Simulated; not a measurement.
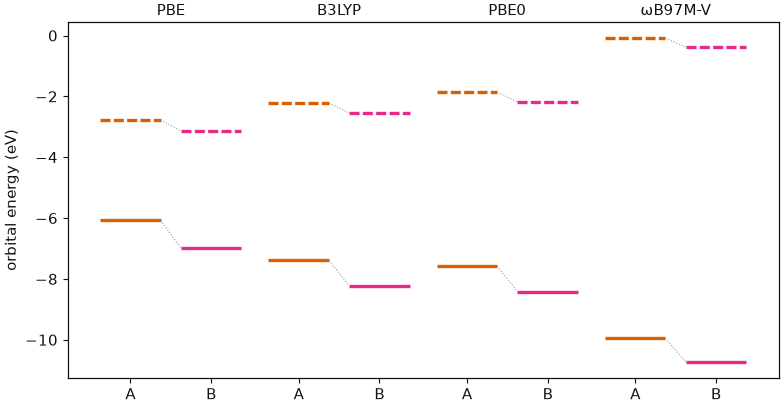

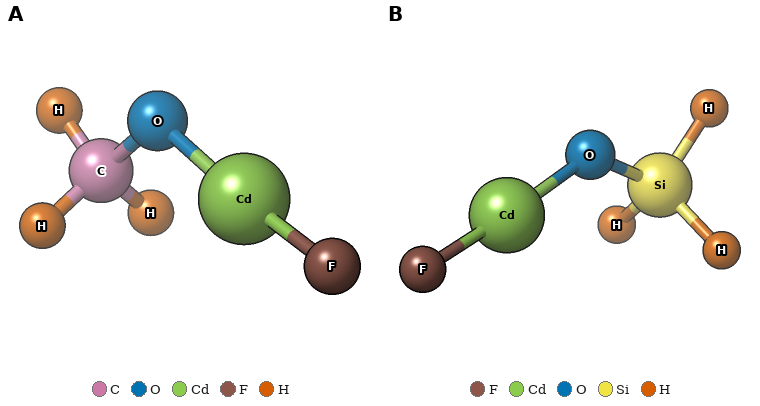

One change: A, CH₃CdFO (SMILES C[O][Cd][F]), becomes B, CdSiH₃OF (SMILES [F][Cd][O][SiH3]). CH₃ on O is replaced by SiH₃. HOMO (solid) and LUMO (dashed) computed in def2-TZVPP at PBE0-D4/def2-TZVP geometries, both minima by their frequencies, gas phase.

**What does the change do to HOMO and LUMO?**

PBE: the HOMO falls by 0.91 eV, the LUMO falls by 0.35 eV, and the separation goes from 3.29 to 3.86 eV. B3LYP: the HOMO falls by 0.84 eV, the LUMO falls by 0.32 eV, and the separation goes from 5.17 to 5.68 eV. PBE0: the HOMO falls by 0.83 eV, the LUMO falls by 0.32 eV, and the separation goes from 5.72 to 6.23 eV. ωB97M-V: the HOMO falls by 0.76 eV, the LUMO falls by 0.29 eV, and the separation goes from 9.87 to 10.34 eV.

**Do the functionals agree on the effect?**

They agree on the direction for both levels; the HOMO shift lies between −0.91 and −0.76 eV and the LUMO shift between −0.35 and −0.29 eV, while the separations themselves differ by up to 6.6 eV between functionals.

Caveats: core potentials past krypton; one conformer of each flexible molecule.
